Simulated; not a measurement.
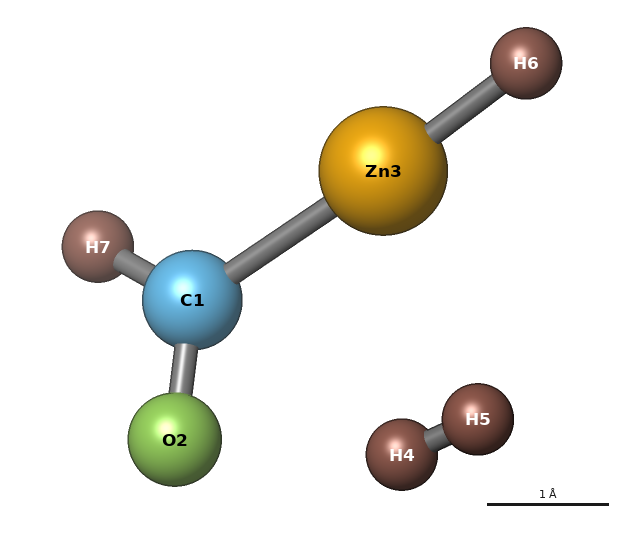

Numbered structure. Computed geometry: PBE0-D4/def2-TZVP optimisation. No frequency run is at hand to confirm it as a minimum.

Estimate the angles O2–C1–Zn3, O2–C1–H7, Zn3–C1–H7, C1–Zn3–H6.

```
    angle  degrees
O2–C1–Zn3    121.2
 O2–C1–H7    117.1
Zn3–C1–H7    121.7
C1–Zn3–H6    176.7
```

Cost: the PBE0-D4/def2-TZVP run behind this (7 atoms in its input) took 34 s (wall time) on 2 threads of AMD EPYC 9R45. The host was shared, and the program was a development build.
